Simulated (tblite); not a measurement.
# GFN1-xTB run of C2H3MgN (MgMe(CN))

Aim: the electronic atomisation energy of C2H3MgN (MgMe(CN)) at GFN1-xTB, from 5 runs. The job is set up through a Python script.

Program for the calculation: tblite 0.8.0.

18 further runs of the same task are left out: 18 set aside as unsound or not needed.

### 1 The structure to begin with

C2H3MgN has 7 atoms, charge 0, and is taken as a singlet. As SMILES, `[CH3][Mg][C]#N`. The shape comes from GFN2-xTB, which is rough for such elements, and wasn't checked as a minimum.

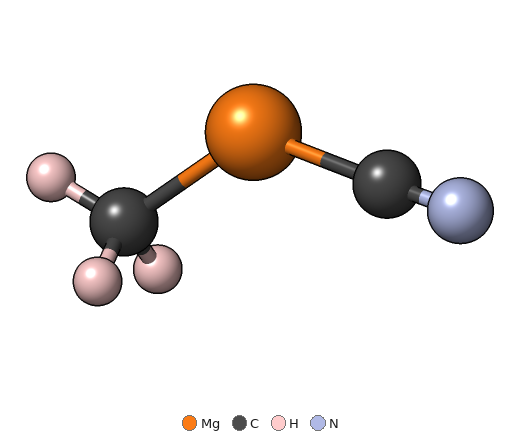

Viewed from a chosen angle; magnesium orange, carbon dark grey, hydrogen pink, nitrogen light blue.

### 2 Energy and forces at GFN1-xTB

start.xyz

```xyz
7

Mg     0.462220     0.725110    -0.591550
C      0.065630     0.108350     1.369720
H      0.656020     0.524760     2.181780
H      0.214960    -0.974910     1.359850
H     -0.988520     0.293980     1.585670
C     -0.068290    -0.114940    -2.440820
N     -0.342030    -0.562350    -3.464660
```

calc.py

```python
import json
import numpy as np
from tblite.interface import Calculator
from tblite.interface import symbols_to_numbers

symbols = list(map(str, np.loadtxt("start.xyz", skiprows=2, usecols=0, dtype=str, ndmin=1)))
numbers = np.array(symbols_to_numbers(symbols))
positions = np.loadtxt("start.xyz", skiprows=2, usecols=(1, 2, 3), ndmin=2) / 0.52917721

xtb = Calculator("GFN1-xTB", numbers, positions, charge=0, uhf=0)
xtb.set("verbosity", 0)
xtb.set("accuracy", 0.1)
xtb.add("spin-polarization", 1.0)
res = xtb.singlepoint()

print(f"E(total): {res.get('energy') * 27.211386:.8f} eV")
eps = np.atleast_2d(res.get("orbital-energies")) * 27.211386
occ = np.atleast_2d(res.get("orbital-occupations"))
filled = occ.sum(axis=0) if eps.shape[0] == 1 else occ[0]
homo = np.nonzero(filled > 0.5)[0].max()
print(f"HOMO {eps[0, homo]:.4f} eV")
if homo + 1 < eps.shape[1]:
    print(f"LUMO {eps[0, homo + 1]:.4f} eV, gap {eps[0, homo + 1] - eps[0, homo]:.4f} eV")
mu = res.get("dipole") * 2.541746
print(f"|mu|: {np.linalg.norm(mu):.4f} D, components " + " ".join(f"{c:.4f}" for c in mu))
q = res.get("charges")
g = res.get("gradient")
print("atom     charge      dE/dx        dE/dy        dE/dz   (Eh/bohr)")
for i, s in enumerate(symbols):
    print(f"{s:<2}{i + 1:<3} {q[i]:9.4f} {g[i, 0]:12.7f} {g[i, 1]:12.7f} {g[i, 2]:12.7f}")
print(f"gradient norm {np.linalg.norm(g):.6f} Eh/bohr")
out = {k: np.asarray(res.get(k)).tolist() for k in ("energy", "gradient", "charges", "dipole", "orbital-energies", "orbital-occupations")}
out.update(symbols=symbols, positions=(positions * 0.529177210903).tolist())
json.dump(out, open("results.json", "w"))
```

The run is started by

```console
$ python calc.py
```

Standard output:

```text
E(total): -262.62073652 eV
HOMO -11.2817 eV
LUMO -8.2863 eV, gap 2.9954 eV
|mu|: 5.3427 D, components 1.7576 2.8022 4.1956
atom     charge      dE/dx        dE/dy        dE/dz   (Eh/bohr)
Mg1      0.3425    0.0050627    0.0078634   -0.0024880
C 2     -0.2425   -0.0022217   -0.0030688   -0.0010303
H 3      0.0482    0.0001651    0.0000238   -0.0005842
H 4      0.0557   -0.0013195   -0.0001408    0.0027390
H 5      0.0539    0.0003132   -0.0014875    0.0016560
C 6      0.0227   -0.0035268   -0.0056186   -0.0040501
N 7     -0.2806    0.0015270    0.0024286    0.0037576
gradient norm 0.014371 Eh/bohr
```

Wall time 0.3 s (1 thread of Intel Xeon at 2.70GHz, shared host).

### 3 The C atom: a single-point energy at GFN1-xTB

geom.xyz

```xyz
1

C      0.000000     0.000000     0.000000
```

job.py

```python
import json
import numpy as np
from tblite.interface import Calculator
from tblite.interface import symbols_to_numbers

symbols = list(map(str, np.loadtxt("geom.xyz", skiprows=2, usecols=0, dtype=str, ndmin=1)))
numbers = np.array(symbols_to_numbers(symbols))
positions = np.loadtxt("geom.xyz", skiprows=2, usecols=(1, 2, 3), ndmin=2) / 0.5291772

calculator = Calculator("GFN1-xTB", numbers, positions, charge=0, uhf=2)
calculator.set("verbosity", 0)
calculator.set("accuracy", 0.1)
calculator.add("spin-polarization", 1.0)
res = calculator.singlepoint()

print(f"E(total): {res.get('energy') * 2625.4996:.8f} kJ/mol")
eps = np.atleast_2d(res.get("orbital-energies")) * 27.211386
occ = np.atleast_2d(res.get("orbital-occupations"))
filled = occ.sum(axis=0) if eps.shape[0] == 1 else occ[0]
homo = np.nonzero(filled > 0.5)[0].max()
print(f"HOMO {eps[0, homo]:.4f} eV")
if homo + 1 < eps.shape[1]:
    print(f"LUMO {eps[0, homo + 1]:.4f} eV, gap {eps[0, homo + 1] - eps[0, homo]:.4f} eV")
mu = res.get("dipole") * 2.541746
print(f"Dipole moment: {np.linalg.norm(mu):.4f} D, components " + " ".join(f"{c:.4f}" for c in mu))
q = res.get("charges")
print("Charges:", " ".join(f"{s}{i + 1}={c:+.4f}" for i, (s, c) in enumerate(zip(symbols, q))))
out = {k: np.asarray(res.get(k)).tolist() for k in ("energy", "gradient", "charges", "dipole", "orbital-energies", "orbital-occupations")}
out.update(symbols=symbols, positions=(positions * 0.529177210903).tolist())
json.dump(out, open("results.json", "w"))
```

The run is started by

```console
$ python job.py
```

Standard output:

```text
E(total): -4685.65511807 kJ/mol
HOMO -11.2868 eV
Dipole moment: 0.0000 D, components 0.0000 0.0000 0.0000
Charges: C1=+0.0000
```

Wall time 0.19 s (1 thread of Intel Xeon at 2.70GHz, shared host).

### 4 The H atom: a single-point energy at GFN1-xTB

start.xyz

```xyz
1

H      0.000000     0.000000     0.000000
```

job.py

```python
# GFN1-xTB single point
import json
import numpy as np
from tblite.interface import Calculator
from tblite.interface import symbols_to_numbers

symbols = list(map(str, np.loadtxt("start.xyz", skiprows=2, usecols=0, dtype=str, ndmin=1)))
numbers = np.array(symbols_to_numbers(symbols))
positions = np.loadtxt("start.xyz", skiprows=2, usecols=(1, 2, 3), ndmin=2) / 0.529177210903

calc = Calculator("GFN1-xTB", numbers, positions, charge=0, uhf=1)
calc.set("accuracy", 0.1)
calc.add("spin-polarization", 1.0)
result = calc.singlepoint()

print(f"total energy: {result.get('energy') * 627.5095:.8f} kcal/mol")
eps = np.atleast_2d(result.get("orbital-energies")) * 27.211386
occ = np.atleast_2d(result.get("orbital-occupations"))
filled = occ.sum(axis=0) if eps.shape[0] == 1 else occ[0]
homo = np.nonzero(filled > 0.5)[0].max()
print(f"HOMO {eps[0, homo]:.4f} eV")
if homo + 1 < eps.shape[1]:
    print(f"LUMO {eps[0, homo + 1]:.4f} eV, gap {eps[0, homo + 1] - eps[0, homo]:.4f} eV")
mu = result.get("dipole") * 2.541746
print(f"dipole: {np.linalg.norm(mu):.4f} D, components " + " ".join(f"{c:.4f}" for c in mu))
q = result.get("charges")
print("Charges:", " ".join(f"{s}{i + 1}={c:+.4f}" for i, (s, c) in enumerate(zip(symbols, q))))
out = {k: np.asarray(result.get(k)).tolist() for k in ("energy", "gradient", "charges", "dipole", "orbital-energies", "orbital-occupations")}
out.update(symbols=symbols, positions=(positions * 0.529177210903).tolist())
json.dump(out, open("results.json", "w"))
```

Run the same way, it converges to -0.43724 Eh (log not shown).

### 5 The Mg atom: the energy at GFN1-xTB

xtb_job.py

```python
import json
import numpy as np
from tblite.interface import Calculator

symbols = ["Mg"]
numbers = np.array([12])
positions = np.array([
    [0.000000, 0.000000, 0.000000],
]) / 0.5291772

tb = Calculator("GFN1-xTB", numbers, positions, charge=0, uhf=0)
tb.set("verbosity", 0)
tb.set("accuracy", 0.1)
tb.add("spin-polarization", 1.0)
result = tb.singlepoint()

print(f"total energy: {result.get('energy') * 27.211386:.8f} eV")
eps = np.atleast_2d(result.get("orbital-energies")) * 27.211386
occ = np.atleast_2d(result.get("orbital-occupations"))
filled = occ.sum(axis=0) if eps.shape[0] == 1 else occ[0]
homo = np.nonzero(filled > 0.5)[0].max()
print("  MO   occupation   energy/eV")
for i in range(max(0, homo - 4), min(eps.shape[1], homo + 5)):
    print(f"{i + 1:4d} {filled[i]:10.4f} {eps[0, i]:12.4f}")
mu = result.get("dipole") * 2.541746
print(f"Dipole moment: {np.linalg.norm(mu):.4f} D, components " + " ".join(f"{c:.4f}" for c in mu))
q = result.get("charges")
print("Charges:", " ".join(f"{s}{i + 1}={c:+.4f}" for i, (s, c) in enumerate(zip(symbols, q))))
out = {k: np.asarray(result.get(k)).tolist() for k in ("energy", "gradient", "charges", "dipole", "orbital-energies", "orbital-occupations")}
out.update(symbols=symbols, positions=(positions * 0.529177210903).tolist())
json.dump(out, open("results.json", "w"))
```

Run the same way, it converges to -0.73285 Eh (log not shown).

### 6 The N atom: the energy at GFN1-xTB

script.py

```python
import json
import numpy as np
from tblite.interface import Calculator

symbols = ["N"]
numbers = np.array([7])
positions = np.array([
    [0.000000, 0.000000, 0.000000],
]) / 0.529177210903

calculator = Calculator("GFN1-xTB", numbers, positions, charge=0, uhf=3)
calculator.set("verbosity", 0)
calculator.set("accuracy", 0.1)
calculator.add("spin-polarization", 1.0)
res = calculator.singlepoint()

print(f"Energy: {res.get('energy') * 627.5095:.8f} kcal/mol")
eps = np.atleast_2d(res.get("orbital-energies")) * 27.211386
occ = np.atleast_2d(res.get("orbital-occupations"))
filled = occ.sum(axis=0) if eps.shape[0] == 1 else occ[0]
homo = np.nonzero(filled > 0.5)[0].max()
print(f"HOMO {eps[0, homo]:.4f} eV")
if homo + 1 < eps.shape[1]:
    print(f"LUMO {eps[0, homo + 1]:.4f} eV, gap {eps[0, homo + 1] - eps[0, homo]:.4f} eV")
mu = res.get("dipole") * 2.541746
print(f"|mu|: {np.linalg.norm(mu):.4f} D, components " + " ".join(f"{c:.4f}" for c in mu))
q = res.get("charges")
print("Charges:", " ".join(f"{s}{i + 1}={c:+.4f}" for i, (s, c) in enumerate(zip(symbols, q))))
out = {k: np.asarray(res.get(k)).tolist() for k in ("energy", "gradient", "charges", "dipole", "orbital-energies", "orbital-occupations")}
out.update(symbols=symbols, positions=(positions * 0.529177210903).tolist())
json.dump(out, open("results.json", "w"))
```

The run is started by

```console
$ python script.py
```

Standard output:

```text
Energy: -1888.66737338 kcal/mol
HOMO -14.9669 eV
|mu|: 0.0000 D, components 0.0000 0.0000 0.0000
Charges: N1=+0.0000
```

Run time: 0.26 s. Hardware: 1 thread of Intel Xeon at 2.70GHz, shared host.

### 7 Outcome

Level: GFN1-xTB.

| quantity | value |
| --- | --- |
| molecule: total energy | -9.65113 Eh |
| molecule: dipole moment | 5.34 D |
| molecule: HOMO energy | -11.28 eV |
| molecule: LUMO energy | -8.29 eV |
| molecule: HOMO–LUMO gap | 3.00 eV |
| molecule: largest force on an atom | 0.498 eV/Å |
| C atom: total energy | -1.78467 Eh |
| C atom: dipole moment | 0.00 D |
| C atom: HOMO energy (as the program lists it) | -11.29 eV |
| C atom: largest force on an atom | 0.000 eV/Å |
| H atom: total energy | -0.43724 Eh |
| H atom: dipole moment | 0.00 D |
| H atom: HOMO energy (as the program lists it) | -12.87 eV |
| H atom: largest force on an atom | 0.000 eV/Å |
| Mg atom: total energy | -0.73285 Eh |
| Mg atom: dipole moment | 0.00 D |
| Mg atom: HOMO energy | -9.97 eV |
| Mg atom: LUMO energy | -2.90 eV |
| Mg atom: HOMO–LUMO gap | 7.07 eV |
| Mg atom: largest force on an atom | 0.000 eV/Å |
| N atom: total energy | -3.00978 Eh |
| N atom: dipole moment | 0.00 D |
| N atom: HOMO energy (as the program lists it) | -14.97 eV |
| N atom: largest force on an atom | 0.000 eV/Å |
| electronic atomisation energy | 27.958 eV |

Taking the molecule apart into free atoms costs 27.96 eV (645 kcal/mol), before zero-point energy and without spin-orbit coupling. The largest force (molecule) is 0.50 eV/Å: the shape isn't a stationary point for this species at this level. Tight-binding and semi-empirical models aren't fitted to free atoms, so this value can be far from the true one. Mulliken charges (molecule) run from -0.28 on N7 to +0.34 on Mg1.
